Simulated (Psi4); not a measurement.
Geometry relaxation, with input and output: HBr (part 1 of 2)

System: HBr.
Method: PBE0/def2-SVPD, RKS (Psi4 1.11).

The geometry comes from this level: PBE0-D4/def2-TZVP.

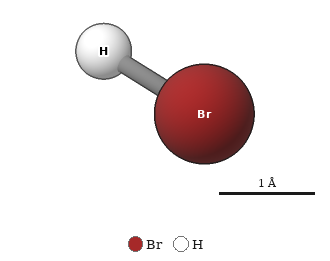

The starting structure (ball-and-stick view, seen at an oblique angle). Bond lengths as drawn: Br–H 1.42 Å.

### Key numbers

```json
{"quantity": "outcome", "value": "converged"}
{"quantity": "total energy", "value": "−2574.149624 hartree"}
{"quantity": "basis functions", "value": "49"}
{"quantity": "HOMO", "value": "−8.80 eV"}
{"quantity": "LUMO", "value": "−0.44 eV"}
{"quantity": "dipole moment", "value": "0.89 D"}
{"quantity": "hardware", "value": "1 thread of Intel Xeon (Granite Rapids), 64 GiB of memory available, shared host"}
{"quantity": "wall time", "value": "5.1 s"}
{"quantity": "peak memory", "value": "0.29 GiB"}
```

### The input (brh.in)
```
memory 1600 mb

molecule {
  Br    -0.603220     0.217960    -0.305050
  H      0.603220    -0.217960     0.305050
  units angstrom
  symmetry c1
}

set basis def2-SVPD

energy_value, wavefunction = opt('pbe0', return_wfn=True)
```

Launch command:
```bash
psi4 -i brh.in -o brh.out -n 1
```

### Log
```
Psi4 1.11 release

gradient() will perform analytic gradient computation.

   => Loading Basis Set <=

    Name: DEF2-SVPD
    Role: ORBITAL
    Keyword: BASIS

         ---------------------------------------------------------
                                   SCF
                              RKS Reference
                        1 Threads,   1525 MiB Core
         ---------------------------------------------------------

  ==> Geometry <==

    Molecular point group: c1
    Full point group: C_inf_v

    Geometry (in Angstrom), charge = 0, multiplicity = 1:

       Center              X                  Y                   Z               Mass
    ------------   -----------------  -----------------  -----------------  -----------------
         BR          -0.000000000000     0.000000000000    -0.017911394410    78.918337600000
         H            0.000000000000    -0.000000000000     1.402562375147     1.007825032230

  Running in c1 symmetry.

  Rotational constants: A = ************  B =      8.39568  C =      8.39568 [cm^-1]
  Rotational constants: A = ************  B = 251696.19799  C = 251696.19799 [MHz]
  Nuclear repulsion =   13.038750007487819

  Charge       = 0
  Multiplicity = 1
  Electrons    = 36
  Nalpha       = 18
  Nbeta        = 18

  ==> Algorithm <==

  SCF Algorithm Type is DF.
  DIIS enabled.
  MOM disabled.
  Fractional occupation disabled.
  Guess Type is SAD.
  Energy threshold   = 1.00e-08
  Density threshold  = 1.00e-08
  Integral threshold = 1.00e-12

  ==> Primary Basis <==

  Basis Set: DEF2-SVPD
    Blend: DEF2-SVPD
    Number of shells: 19
    Number of basis functions: 49
    Number of Cartesian functions: 53
    Spherical Harmonics?: true
    Max angular momentum: 2

  ==> DFT Potential <==

   => LibXC <=

    Version 7.1.2

   => Composite Functional: PBE0 <=

    PBE0 Hyb-GGA Exchange-Correlation Functional

    Deriv               =              1
    GGA                 =           TRUE
    Meta                =          FALSE

    Exchange Hybrid     =           TRUE
    MP2 Hybrid          =          FALSE

   => Exchange Functionals <=

    0.7500   Perdew, Burke & Ernzerhof

   => Exact (HF) Exchange <=

    0.2500               HF

   => Correlation Functionals <=

    1.0000   Perdew, Burke & Ernzerhof

   => LibXC Density Thresholds  <==

    XC_HYB_GGA_XC_PBEH:  1.00E-15

   => Molecular Quadrature <=

    Radial Scheme          =       TREUTLER
    Pruning Scheme         =           NONE
    Nuclear Scheme         =       TREUTLER

    Blocking Scheme        =         OCTREE
    BS radius alpha        =              1
    Pruning alpha          =              1
    Radial Points          =             75
    Spherical Points       =            302
    Total Points           =          43972
    Total Blocks           =            409
    Max Points             =            255
    Max Functions          =             49
    Weights Tolerance      =       1.00E-15

   => Loading Basis Set <=

    Name: (DEF2-SVPD AUX)
    Role: JKFIT
    Keyword: DF_BASIS_SCF

  ==> Integral Setup <==

  DFHelper Memory: AOs need 0.006 GiB; user supplied 1.063 GiB.
  SCF_SUBTYPE=INCORE selected. In-core MEM_DF algorithm will be used.
  Using in-core AOs.

  ==> MemDFJK: Density-Fitted J/K Matrices <==

    J tasked:                   Yes
    K tasked:                   Yes
    wK tasked:                   No
    Memory [MiB]:              1088
    Algorithm:                 Core
    Schwarz Cutoff:           1E-12
    Mask sparsity (%):       0.0000
    Fitting Condition:        1E-10

   => Auxiliary Basis Set <=

  Basis Set: (DEF2-SVPD AUX)
    Blend: DEF2-UNIVERSAL-JKFIT
    Number of shells: 66
    Number of basis functions: 284
    Number of Cartesian functions: 391
    Spherical Harmonics?: true
    Max angular momentum: 5

  Cached 100.0% of DFT collocation blocks in 0.055 [GiB].

  Minimum eigenvalue in the overlap matrix is 4.2052152191E-03.
  Reciprocal condition number of the overlap matrix is 1.0881984593E-03.
    Using symmetric orthogonalization.

  ==> Pre-Iterations <==

  SCF Guess: Superposition of Atomic Densities via on-the-fly atomic UHF (no occupation information).

   -------------------------
    Irrep   Nso     Nmo
   -------------------------
     A         49      49
   -------------------------
    Total      49      49
   -------------------------

  ==> Iterations <==

                           Total Energy        Delta E     RMS |[F,P]|

   @DF-RKS iter SAD: -2572.61875607634738   -2.57262e+03   0.00000e+00
   @DF-RKS iter   1: -2573.84851960173410   -1.22976e+00   2.76375e-02 DIIS/ADIIS
   @DF-RKS iter   2: -2573.87645611340758   -2.79365e-02   2.57043e-02 DIIS/ADIIS
   @DF-RKS iter   3: -2574.14796755746511   -2.71511e-01   9.75495e-04 DIIS/ADIIS
   @DF-RKS iter   4: -2574.14925477513134   -1.28722e-03   4.76248e-04 DIIS/ADIIS
   @DF-RKS iter   5: -2574.14961448112899   -3.59706e-04   5.55611e-05 DIIS
   @DF-RKS iter   6: -2574.14961864374118   -4.16261e-06   2.25334e-06 DIIS
   @DF-RKS iter   7: -2574.14961865018768   -6.44650e-09   1.74678e-07 DIIS
   @DF-RKS iter   8: -2574.14961865023815   -5.04770e-11   2.59763e-08 DIIS
   @DF-RKS iter   9: -2574.14961865023815    0.00000e+00   1.98019e-09 DIIS
  Energy and wave function converged.

  ==> Post-Iterations <==

   Electrons on quadrature grid:
      Ntotal   =   35.9999984895 ; deviation = -1.510e-06

    Orbital Energies [Eh]
    ---------------------

    Doubly Occupied:

       1A   -483.213890     2A    -62.646252     3A    -56.436248
       4A    -56.432861     5A    -56.432861     6A     -8.791251
       7A     -6.605479     8A     -6.593415     9A     -6.593415
      10A     -2.691406    11A     -2.687512    12A     -2.687512
      13A     -2.677871    14A     -2.677871    15A     -0.818268
      16A     -0.462888    17A     -0.323499    18A     -0.323499

    Virtual:

      19A     -0.015549    20A      0.052335    21A      0.062636
      22A      0.072051    23A      0.072051    24A      0.137747
      25A      0.137747    26A      0.165488    27A      0.165488
      28A      0.260509    29A      0.292878    30A      0.320073
      31A      0.320073    32A      0.539310    33A      0.596900
      34A      0.673990    35A      0.673990    36A      0.708322
      37A      0.708322    38A      0.779229    39A      0.779229
      40A      0.921133    41A      1.077610    42A      1.645121
      43A      1.645121    44A      2.069195    45A      3.563779
      46A      3.563779    47A      3.581666    48A      3.581666
      49A      3.695097

    Final Occupation by Irrep:
              A
    DOCC [    18 ]
    NA   [    18 ]
    NB   [    18 ]

  @DF-RKS Final Energy: -2574.14961865023815

   => Energetics <=

    Nuclear Repulsion Energy =             13.0387500074878186
    One-Electron Energy =               -3608.0844789893676534
    Two-Electron Energy =                1089.7981005277820259
    DFT Exchange-Correlation Energy =     -68.9019901961403320
    Empirical Dispersion Energy =           0.0000000000000000
    VV10 Nonlocal Energy =                  0.0000000000000000
    Total Energy =                      -2574.1496186502381534

Computation Completed

Properties will be evaluated at   0.000000,   0.000000,   0.000000 [a0]

Properties computed using the SCF density matrix

 Multipole Moments:

 ------------------------------------------------------------------------------------
     Multipole            Electronic (a.u.)      Nuclear  (a.u.)        Total (a.u.)
 ------------------------------------------------------------------------------------

 L = 1.  Multiply by 2.5417464519 to convert [e a0] to [Debye]
 Dipole X            :         -0.0000000            0.0000000           -0.0000000
 Dipole Y            :         -0.0000000           -0.0000000           -0.0000000
 Dipole Z            :         -1.1168548            1.4657917            0.3489369
 Magnitude           :                                                    0.3489369

 ------------------------------------------------------------------------------------

	total time  =          1 seconds =       0.02 minutes

         ------------------------------------------------------------
                                   SCF GRAD
         ------------------------------------------------------------

  ==> Geometry <==

    Molecular point group: c1
    Full point group: C_inf_v

    Geometry (in Angstrom), charge = 0, multiplicity = 1:

       Center              X                  Y                   Z               Mass
    ------------   -----------------  -----------------  -----------------  -----------------
         BR          -0.000000000000     0.000000000000    -0.017911394410    78.918337600000
         H            0.000000000000    -0.000000000000     1.402562375147     1.007825032230

  Nuclear repulsion =   13.038750007487819

  ==> Basis Set <==

  Basis Set: DEF2-SVPD
    Blend: DEF2-SVPD
    Number of shells: 19
    Number of basis functions: 49
    Number of Cartesian functions: 53
    Spherical Harmonics?: true
    Max angular momentum: 2

  ==> DFJKGrad: Density-Fitted SCF Gradients <==

    Gradient:                    1
    J tasked:                  Yes
    K tasked:                  Yes
    wK tasked:                  No
    Integrals threads:           1
    Memory [MiB]:             1144
    Schwarz Cutoff:          1E-12
    Fitting Condition:       1E-10

   => Auxiliary Basis Set <=

  Basis Set: (DEF2-SVPD AUX)
    Blend: DEF2-UNIVERSAL-JKFIT
    Number of shells: 66
    Number of basis functions: 284
    Number of Cartesian functions: 391
    Spherical Harmonics?: true
    Max angular momentum: 5

   => Molecular Quadrature <=

    Radial Scheme          =       TREUTLER
    Pruning Scheme         =           NONE
    Nuclear Scheme         =       TREUTLER

    Blocking Scheme        =         OCTREE
    BS radius alpha        =              1
    Pruning alpha          =              1
    Radial Points          =             75
    Spherical Points       =            302
    Total Points           =          43972
    Total Blocks           =            409
    Max Points             =            255
    Max Functions          =             49
    Weights Tolerance      =       1.00E-15

  -Total Gradient:
     Atom            X                  Y                   Z
    ------   -----------------  -----------------  -----------------
       1        0.000000000000    -0.000000000001     0.001691066624
       2       -0.000000000000    -0.000000000000    -0.001672284864

	total time  =          1 seconds =       0.02 minutes

    			-----------------------------------------

    			 OPTKING 3.0: for geometry optimizations

    			        with contributions from

    			-----------------------------------------

	                            ===> Fragment 1 <==

	 Z (Atomic Numbers)          Masses                          Geom
	      35.000000            78.918338         -0.00000000  0.00000000 -0.03384763
	       1.000000             1.007825          0.00000000 -0.00000000  2.65045876

	 - Coordinate -           - BOHR/RAD -       - ANG/DEG -
	 R(1,2)           =         2.684306           1.420474

	        --- Internal Coordinate Step in ANG or DEG, aJ/ANG or AJ/DEG ---
	-------------------------------------------------------------------------------
	           Coordinate      Previous         Force          Change          New
	           ----------      --------        ------          ------        ------
	               R(1,2)       1.42047        0.01385        0.00426       1.42473
	-------------------------------------------------------------------------------

	                                 ==> Convergence Check <==

	Measures of convergence in internal coordinates in au.

	Criteria marked as inactive (o), active & met (*), and active & unmet ( ).

	----------------------------------------------------------------------------------------------~
	   Step    Total Energy     Delta E     Max Force     RMS Force      Max Disp      RMS Disp   ~
	----------------------------------------------------------------------------------------------~
	  Convergence Criteria     1.00e-06 *    3.00e-04 *             o    1.20e-03 *             o~
	----------------------------------------------------------------------------------------------~
	     1   -2574.14961865   -2.57e+03      1.68e-03      1.68e-03 o    8.04e-03      8.04e-03 o  ~
	----------------------------------------------------------------------------------------------

Next Geometry in Ang
	Fragment 1 (Ang)

	   Br  -0.0000000000   0.0000000000  -0.0200398517
	    H   0.0000000000  -0.0000000000   1.4046908324

    Structure for next step:
    Molecular point group: c1
    Full point group: C_inf_v

    Geometry (in Angstrom), charge = 0, multiplicity = 1:

    BR          -0.000000000000     0.000000000000    -0.017965071766
    H            0.000000000000    -0.000000000000     1.406765612360

gradient() will perform analytic gradient computation.

  ==> Geometry <==

    Molecular point group: c1
    Full point group: C_inf_v

    Geometry (in Angstrom), charge = 0, multiplicity = 1:

       Center              X                  Y                   Z               Mass
    ------------   -----------------  -----------------  -----------------  -----------------
         BR          -0.000000000000     0.000000000000    -0.017965071766    78.918337600000
         H            0.000000000000    -0.000000000000     1.406765612360     1.007825032230

  Running in c1 symmetry.

  Rotational constants: A = ************  B =      8.34559  C =      8.34559 [cm^-1]
  Rotational constants: A = ************  B = 250194.37236  C = 250194.37236 [MHz]
  Nuclear repulsion =   12.999791876328905

  Charge       = 0
  Multiplicity = 1
  Electrons    = 36
  Nalpha       = 18
  Nbeta        = 18

  ==> Algorithm <==

  SCF Algorithm Type is DF.
  DIIS enabled.
  MOM disabled.
  Fractional occupation disabled.
  Guess Type is READ.
  Energy threshold   = 1.00e-08
  Density threshold  = 1.00e-08
  Integral threshold = 1.00e-12

   => Molecular Quadrature <=

    Radial Scheme          =       TREUTLER
    Pruning Scheme         =           NONE
    Nuclear Scheme         =       TREUTLER

    Blocking Scheme        =         OCTREE
    BS radius alpha        =              1
    Pruning alpha          =              1
    Radial Points          =             75
    Spherical Points       =            302
    Total Points           =          43973
    Total Blocks           =            412
    Max Points             =            255
    Max Functions          =             49
    Weights Tolerance      =       1.00E-15

   => Loading Basis Set <=

    Name: DEF2-SVPD
    Role: ORBITAL
    Keyword: BASIS

  Reading orbitals from file scr/brh.default.235168.180.npy, no projection.

   => Auxiliary Basis Set <=

  Basis Set: (DEF2-SVPD AUX)
    Blend: DEF2-UNIVERSAL-JKFIT
    Number of shells: 66
    Number of basis functions: 284
    Number of Cartesian functions: 391
    Spherical Harmonics?: true
    Max angular momentum: 5

  Cached 100.0% of DFT collocation blocks in 0.055 [GiB].

  Minimum eigenvalue in the overlap matrix is 4.2592795495E-03.
  Reciprocal condition number of the overlap matrix is 1.1029250433E-03.
    Using symmetric orthogonalization.
```
